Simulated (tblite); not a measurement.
Polarizability calculation, with input and output: WSF$_{4}$

System: WSF$_{4}$.
Method: GFN1-xTB, R-SCC (tblite 0.8.0).

The geometry comes from this level: PBE0-D4/def2-TZVP.

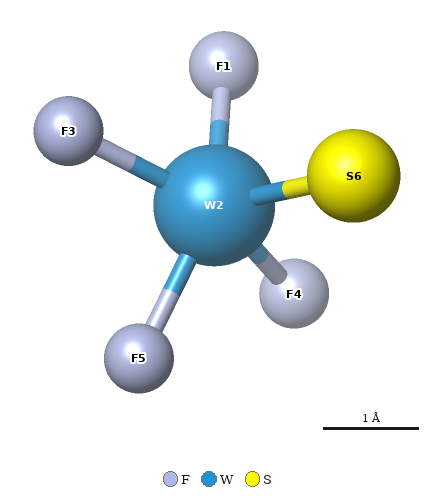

The structure (ball-and-stick view, seen at an oblique angle; atoms are numbered from 1 in the order of the input). Sticks mark near contacts.

Summary:

| quantity | value |
| --- | --- |
| outcome | converged |
| total energy | −26.826492 hartree |
| basis functions | 34 |
| largest force | 5.075 eV/Å |
| HOMO | −12.26 eV |
| LUMO | −8.27 eV |
| dipole moment | 1.64 D |
| hardware | 1 thread of Intel Xeon @ 2.50GHz (Skylake/Cascade Lake), 189 GiB of memory available, shared host |
| peak memory | 0.068 GiB |

Input (run.py):
```python
# GFN1-xTB finite-field polarizability
import json
import numpy as np
from tblite.interface import Calculator
from tblite.library import ffi
from tblite.interface import symbols_to_numbers

symbols = list(map(str, np.loadtxt("start.xyz", skiprows=2, usecols=0, dtype=str, ndmin=1)))
numbers = np.array(symbols_to_numbers(symbols))
positions = np.loadtxt("start.xyz", skiprows=2, usecols=(1, 2, 3), ndmin=2) / 0.5291772

def dipole(field):
    calc = Calculator("GFN1-xTB", numbers, positions, charge=0, uhf=0)
    calc.set("verbosity", 0)
    calc.set("accuracy", 0.01)
    calc.add("electric-field", ffi.new("double[3]", list(field)))
    return calc.singlepoint()

F = 0.001  # field step, atomic units
result = dipole([0.0, 0.0, 0.0])
alpha = np.array([(dipole(F * v).get('dipole') - dipole(-F * v).get('dipole')) / (2 * F) for v in np.eye(3)])
print(f"E = {result.get('energy'):.8f} Eh")
print("polarizability tensor (bohr^3)")
for row in alpha:
    print("".join(f"{v:12.4f}" for v in row))
w = np.linalg.eigvalsh((alpha + alpha.T) / 2)
print("principal values", np.round(w, 3), " isotropic %.3f" % w.mean())
out = {k: np.asarray(result.get(k)).tolist() for k in ("energy", "gradient", "charges", "dipole", "orbital-energies", "orbital-occupations")}
out.update(symbols=symbols, positions=(positions * 0.529177210903).tolist(), alpha=alpha.tolist())
json.dump(out, open("results.json", "w"))
```

File start.xyz:
```
6
start geometry
F     -0.752800    -1.555000     0.668600
W      0.007000    -0.014300    -0.010700
F      1.552100    -0.558200     0.843400
F     -1.177400    -0.207900    -1.415000
F      1.127500     0.788800    -1.240300
S     -0.756400     1.546700     1.154000
```

Run as:
```bash
python run.py
```

What the program printed:
```
E = -26.82649198 Eh
polarizability tensor (bohr^3)
     43.3807     -7.1120     -5.3061
     -7.1120     54.4442     10.8501
     -5.3061     10.8501     47.9973
principal values [39.902 39.903 66.018]  isotropic 48.607
```

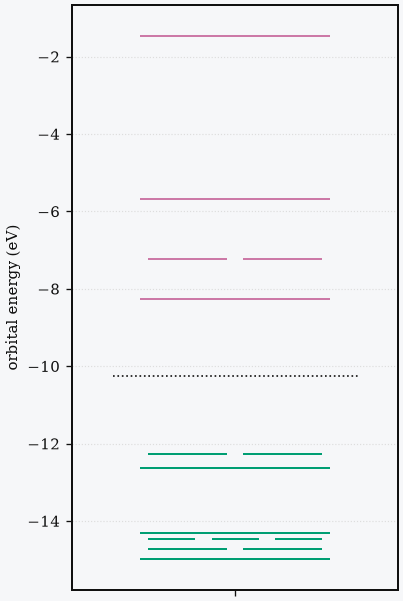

Orbital energies near the frontier; the dotted line parts filled from empty levels, and levels within 0.02 eV of each other stand side by side. Highest filled −12.26 eV, lowest empty −8.27 eV, 3.99 eV apart.

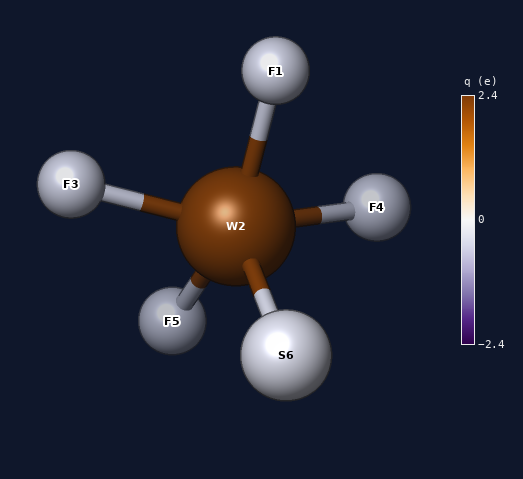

Mulliken charges, as the colour of each atom (ball-and-stick view, seen at a tilt; atoms are numbered from 1 in the order of the input). By element: F −0.47, W +2.28 and S −0.40 e.

Cost: the tblite run behind this (6 atoms in its input) took 0.49 s of wall time on one thread of Intel Xeon at 2.5 GHz (Skylake/Cascade Lake). The machine was shared, so the time is rough.
